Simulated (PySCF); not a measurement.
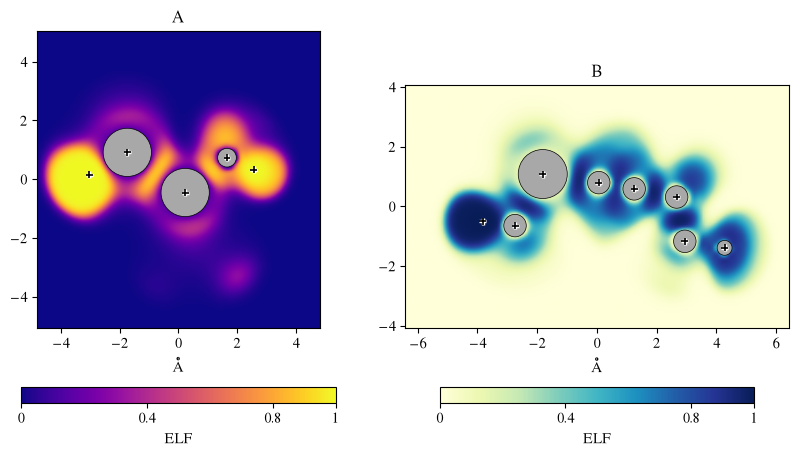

The electron localisation function of 2 systems, each on a plane through atoms (crosses mark nuclei in the plane; grey discs cover the cores).

These are results of wB97X-D/def2-SVPD, SCF density, gas phase in PySCF, not measurements.

System 1: C$_{5}$H$_{8}$F$_{2}$Ge (SMILES [CH3][GeH2][C]#CCC(F)F), the plane of atoms Ge2, C1 and H10. Geometry: GFN2-xTB.

```yaml
atoms:
  - { symbol: C, position_ang: [3.0002, -0.6523, 0.4597] }
  - { symbol: Ge, position_ang: [2.1665, 0.4209, -0.9554] }
  - { symbol: C, position_ang: [0.2890, 0.4929, -0.6751] }
  - { symbol: C, position_ang: [-0.8972, 0.5344, -0.4687] }
  - { symbol: C, position_ang: [-2.3223, 0.5742, -0.2004] }
  - { symbol: C, position_ang: [-2.6916, -0.4116, 0.9029] }
  - { symbol: F, position_ang: [-4.0406, -0.5043, 1.0189] }
  - { symbol: F, position_ang: [-2.2401, 0.0108, 2.1070] }
  - { symbol: H, position_ang: [2.6215, -1.6715, 0.4403] }
  - { symbol: H, position_ang: [4.0793, -0.6865, 0.3347] }
  - { symbol: H, position_ang: [2.7814, -0.2275, 1.4363] }
  - { symbol: H, position_ang: [2.6627, 1.8364, -0.9703] }
  - { symbol: H, position_ang: [2.3791, -0.1684, -2.3197] }
  - { symbol: H, position_ang: [-2.6147, 1.5792, 0.1166] }
  - { symbol: H, position_ang: [-2.8855, 0.3070, -1.0985] }
  - { symbol: H, position_ang: [-2.2955, -1.4247, 0.7326] }
```

System 2: Ge$_{3}$H$_{10}$N$_{2}$ (SMILES [NH2][Ge]([NH2])([GeH3])[GeH3]), the plane of atoms N1, Ge2 and Ge4. Geometry: GFN2-xTB.

```yaml
atoms:
  - { symbol: N, position_ang: [1.0416, 0.1580, -1.7107] }
  - { symbol: Ge, position_ang: [0.0921, 0.1992, -0.1194] }
  - { symbol: N, position_ang: [-0.2031, 1.9519, 0.3097] }
  - { symbol: Ge, position_ang: [1.5901, -0.6646, 1.5421] }
  - { symbol: Ge, position_ang: [-2.1333, -0.7336, -0.3296] }
  - { symbol: H, position_ang: [0.5157, 0.3839, -2.5455] }
  - { symbol: H, position_ang: [1.5499, -0.6965, -1.8940] }
  - { symbol: H, position_ang: [-0.9027, 2.4422, -0.2307] }
  - { symbol: H, position_ang: [0.6216, 2.5350, 0.3480] }
  - { symbol: H, position_ang: [2.0086, -2.0918, 1.3067] }
  - { symbol: H, position_ang: [1.0400, -0.6664, 2.9376] }
  - { symbol: H, position_ang: [2.8840, 0.0921, 1.6341] }
  - { symbol: H, position_ang: [-2.9371, -0.0395, -1.4019] }
  - { symbol: H, position_ang: [-2.1643, -2.1781, -0.7562] }
  - { symbol: H, position_ang: [-3.0074, -0.6837, 0.8879] }
```

Question: Match each panel to its system.

Answer: Panel A is system 2, Ge$_{3}$H$_{10}$N$_{2}$: the plane holds N, Ge and H. Ge–N (1.85 Å): the ELF peaks at about 0.90 in the valence shell of N, 0.6 Å from its nucleus, and is about 0.50 at the midpoint. Panel B is system 1, C$_{5}$H$_{8}$F$_{2}$Ge: the plane holds C, Ge, F and H. C–C (1.20 Å): the ELF peaks at about 0.85 between the atoms; a short, multiple covalent bond.

Of two timed runs behind this (TDDFT wB97X-D/def2-SVPD; inputs of 15 to 16 atoms), the shorter took 87 s of wall time and the longer 2.2 min, on one thread of Arm Neoverse N1 or Arm Neoverse V2. The hosts were shared with other jobs, which can slow a run.
